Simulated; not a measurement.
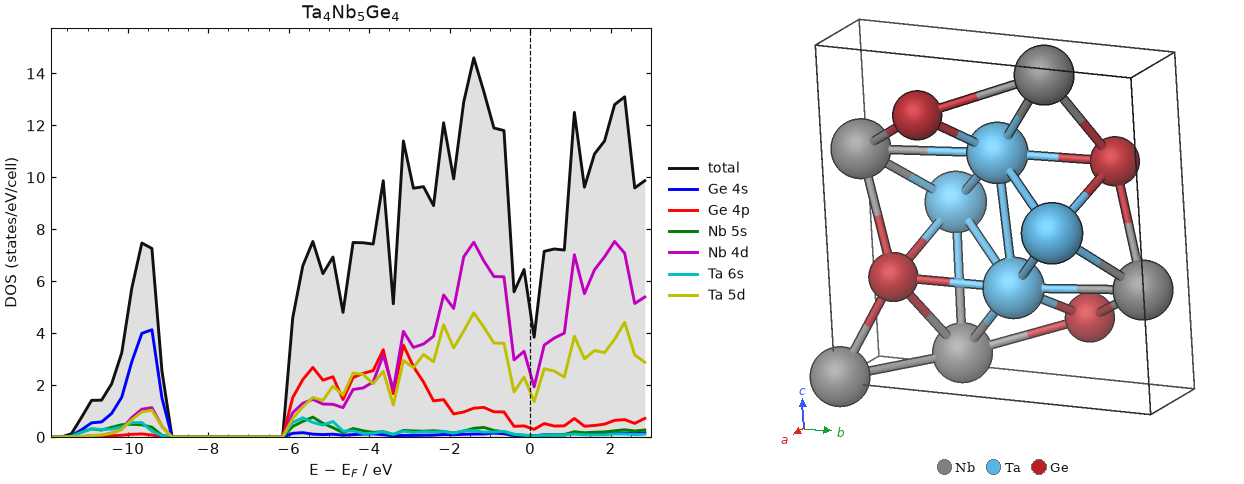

Density of states, beside the structure. Energies are counted from the Fermi level. The partial curves are projected on Löwdin-orthogonalised atomic shells.

System: Ta4Nb5Ge4, space group P1 (No. 1), 13 atoms in the cell, a cell with substituted atoms.

```xyz
13
Lattice="-0.0349 0.0273 3.7108 5.1991 -5.3067 1.7672 5.1713 5.2440 -1.8662" Properties=species:S:1:pos:R:3 pbc="T T T"
Nb   10.2439   -0.0489    0.0092
Nb    8.3935   -1.3535    1.7130
Nb    6.4773    3.1219   -0.1101
Nb    1.8609    1.4476    1.7601
Nb    3.9469   -3.1638    3.4489
Ta    4.2966    1.0450   -0.2430
Ta    4.0558   -1.0951    1.6395
Ta    6.0737   -1.2145    3.6850
Ta    6.2609    1.0518    1.7293
Ge    5.8400   -2.6772    1.8131
Ge    7.8290    0.6763   -0.2281
Ge    4.4939    2.6925    1.6994
Ge    2.5476   -0.7650    3.6749
```

Method: DFT with PBE, PAW plane waves, no spin polarisation, 5×3×3 k mesh, 420 eV cutoff, Fermi-Dirac smearing of 0.1 eV.

Question: What is the density of states at the Fermi level?

Answer: It is a metal. The density of states at the Fermi level is about 5.1 per eV and cell (mean within 0.25 eV), or 0.4 per atom.

Question: Which states dominate at the Fermi level?

Answer: By projected weight, the states within 0.3 eV of the Fermi level are Nb 4d (50 %) and Ta 5d (35 %).

The structure was built from a prototype or by substitution, so it need not be a known phase. The atoms aren't at rest in this cell (largest force 6.5 eV/Å), so the relaxed material can differ. The cell is at 34 GPa in this functional. Spin-orbit coupling is left out, which matters for Ta.

The run behind this (13 atoms in its input) took 73 s on 2 threads (processor not recorded). The program was a development build.
